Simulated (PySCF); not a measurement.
C6H8Ge: NMR shielding calculation

System: C6H8Ge, SMILES C#[C][GeH]1[CH2]C=C[CH2]1.
Method: GIAO PBE0/pcSseg-1 NMR shielding, non-relativistic, gas phase (PySCF 2.14.0).

The geometry comes from this level: GFN2-xTB. Figures and captions count atoms from 1; the log counts them from 0 in places.

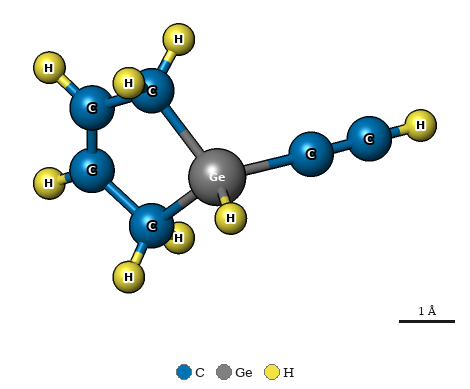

The input geometry (ball-and-stick view, seen at a tilt). Sticks mark near contacts.

**The input**
```
{"job": {"kind": "nmr", "xc": "PBE0", "basis": "pcSseg-1", "pop": false}, "charge": 0, "multiplicity": 1}
C      3.118046    -1.451359     0.015682
C      2.121791    -0.891372     0.391011
Ge     0.520510    -0.008255     0.924714
C     -1.126432    -0.991471     0.405230
C     -1.766705    -0.073318    -0.593091
C     -1.220574     1.094414    -0.889329
C      0.054534     1.536650    -0.234918
H      3.994073    -1.941062    -0.303819
H      0.673703     0.293426     2.398203
H     -0.920014    -1.962710    -0.047754
H     -1.802467    -1.169913     1.243037
H     -2.685690    -0.402793    -1.058962
H     -1.672881     1.764437    -1.607960
H     -0.107057     2.459965     0.323950
H      0.814751     1.751352    -0.987908
```

The first line tells a small driver script what to run in PySCF; the rest is the geometry in Å.

Command:
```bash
OMP_NUM_THREADS=1 python <driver script> task.json out
```

**Output**
```
coarse grid: 58272 points
cycle   1  E = -2309.4713662415  dE =  1.970e-01  |g| = 9.779e-01  |ddm| = 3.847e+00
cycle   2  E = -2309.4374232695  dE =  3.394e-02  |g| = 1.030e+00  |ddm| = 1.304e+00
cycle   3  E = -2309.5737331688  dE = -1.363e-01  |g| = 8.719e-02  |ddm| = 7.629e-01
cycle   4  E = -2309.5747404801  dE = -1.007e-03  |g| = 3.717e-02  |ddm| = 8.883e-02
cycle   5  E = -2309.5750472683  dE = -3.068e-04  |g| = 1.454e-02  |ddm| = 3.627e-02
cycle   6  E = -2309.5750970228  dE = -4.975e-05  |g| = 4.449e-03  |ddm| = 1.304e-02
cycle   7  E = -2309.5751019986  dE = -4.976e-06  |g| = 8.353e-04  |ddm| = 3.902e-03
final grid: 123264 points
cycle   8  E = -2309.5751661605  dE =  2.403e-08  |g| = 9.599e-04  |ddm| = 2.269e-03
cycle   9  E = -2309.5751659644  dE =  1.961e-07  |g| = 1.312e-03  |ddm| = 1.851e-03
cycle  10  E = -2309.5751663610  dE = -3.965e-07  |g| = 2.606e-04  |ddm| = 1.065e-03
cycle  11  E = -2309.5751663780  dE = -1.707e-08  |g| = 3.328e-05  |ddm| = 2.005e-04
cycle  12  E = -2309.5751663783  dE = -2.906e-10  |g| = 5.486e-06  |ddm| = 3.463e-05
```

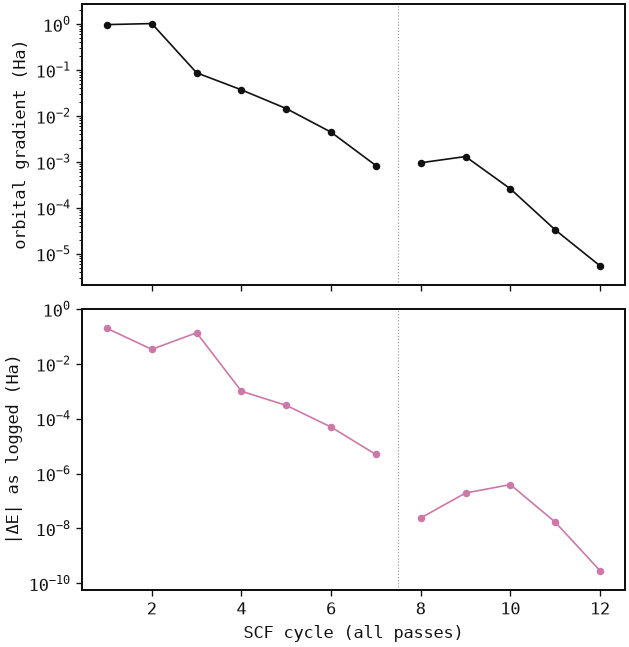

Convergence of the self-consistent field: orbital gradient and size of the energy change against the SCF cycle. The dotted line marks the change from a coarse to the final integration grid. The first 7 cycles use a coarse grid, the final grid takes over at cycle 8, and the field converges after 12 cycles in all.

```
converged SCF energy = -2309.5751663783

GIAO shielding tensors (ppm)
atom      isotropic    diamagn.    paramagn.     s11        s22        s33       span
  0 C       83.732     260.182    -176.450     -0.680      0.284    251.593    252.274
  1 C       97.067     266.744    -169.676     -2.692     -0.003    293.897    296.588
  2 Ge    1433.342    2752.126   -1318.784   1345.093   1429.893   1525.040    179.948
  3 C      163.629     251.111     -87.482    150.674    156.199    184.014     33.340
  4 C       48.798     254.679    -205.881    -57.603     63.759    140.238    197.841
  5 C       48.797     254.660    -205.862    -57.588     63.745    140.235    197.823
  6 C      163.637     251.114     -87.478    150.719    156.167    184.024     33.305
  7 H       29.865      33.314      -3.448     24.483     24.598     40.515     16.032
  8 H       26.805      27.009      -0.204     19.983     21.513     38.917     18.935
  9 H       29.714      30.181      -0.467     24.658     27.764     36.720     12.062
 10 H       29.769      29.333       0.436     24.640     27.161     37.505     12.865
 11 H       25.536      29.941      -4.406     22.843     26.501     27.263      4.420
 12 H       25.539      29.942      -4.403     22.844     26.504     27.268      4.425
 13 H       29.767      29.331       0.436     24.639     27.157     37.506     12.867
 14 H       29.715      30.182      -0.467     24.660     27.764     36.719     12.059
```

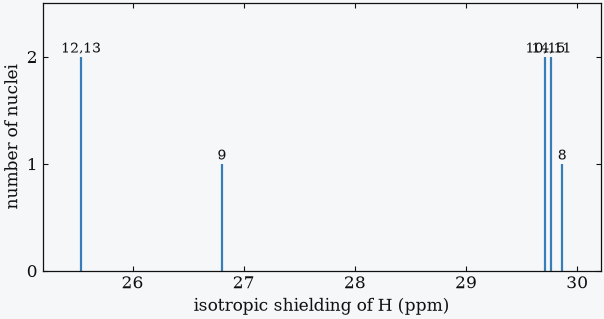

Isotropic shieldings of the hydrogen nuclei in this fixed geometry, labelled by atom number; shielding grows to the right, so chemical shift grows to the left. The least shielded is H12 (25.5 ppm), the most shielded H8 (29.9 ppm).

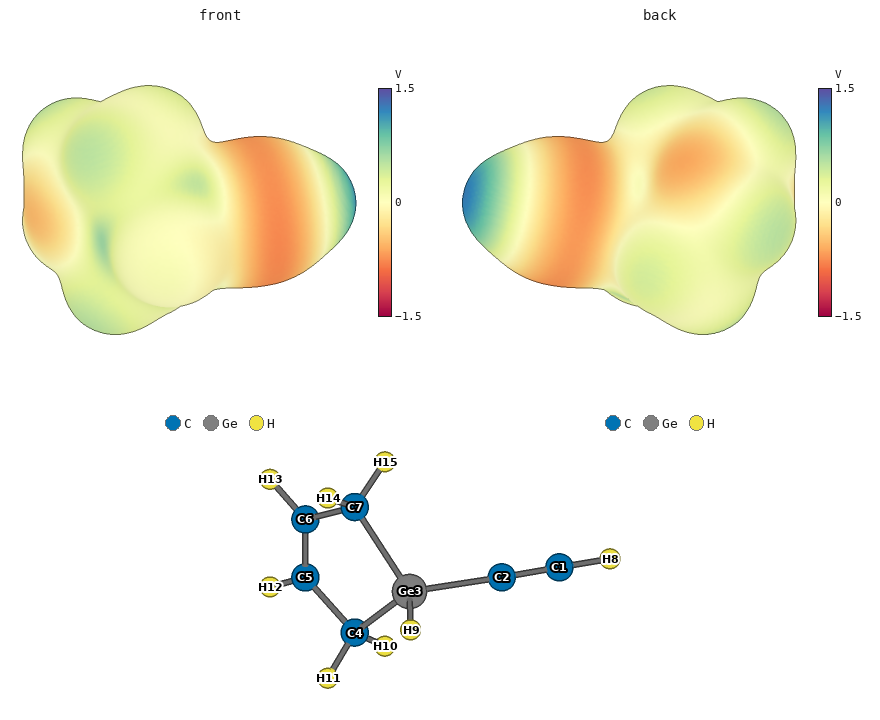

The electrostatic potential painted on the density surface at 0.001 e/bohr³, seen at a tilt and from behind; red is negative and blue positive. The bare structure is drawn below in the same view.

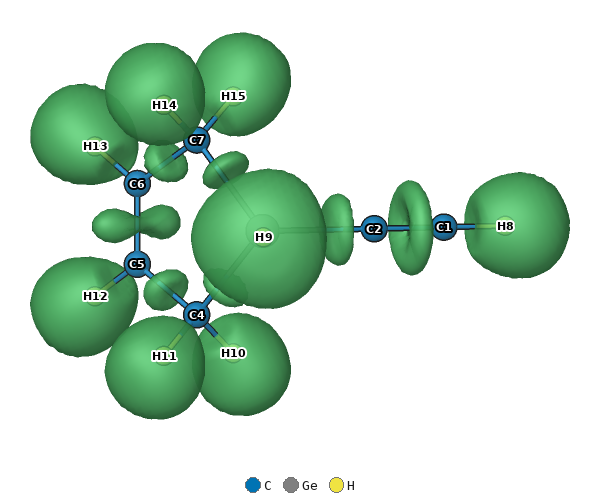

Isosurface of the ELF at 0.85 (green), seen at a tilt. Only the valence region is drawn (cores and ρ < 0.01 e/Å³ removed). Values along the shortest contacts: C–C (1.20 Å): the ELF peaks at about 0.85 between the atoms (a multiple bond by its length, whose ELF region spreads away from the axis). C–Ge (1.90 Å): the ELF peaks at about 0.95 in the valence shell of C, 0.7 Å from its nucleus, and is about 0.65 at the midpoint.

**Key numbers**

```csv
quantity,value
outcome,converged
total energy,−2309.575166 hartree
HOMO,−7.19 eV
LUMO,0.17 eV
dipole moment,0.35 D
"isotropic shielding, C",48.8 to 163.6 ppm
"isotropic shielding, Ge",1433.3 ppm
"isotropic shielding, H",25.5 to 29.9 ppm
hardware,"1 CPU thread, shared host"
wall time,29 s
peak memory,0.9 GiB
```

Settings chosen away from the usual ones: PBE0/pcSseg-1. Spin–orbit coupling is left out, which matters for the heavy atoms.

Hardware used: one thread of Arm Neoverse V2. The machine was shared with other jobs.
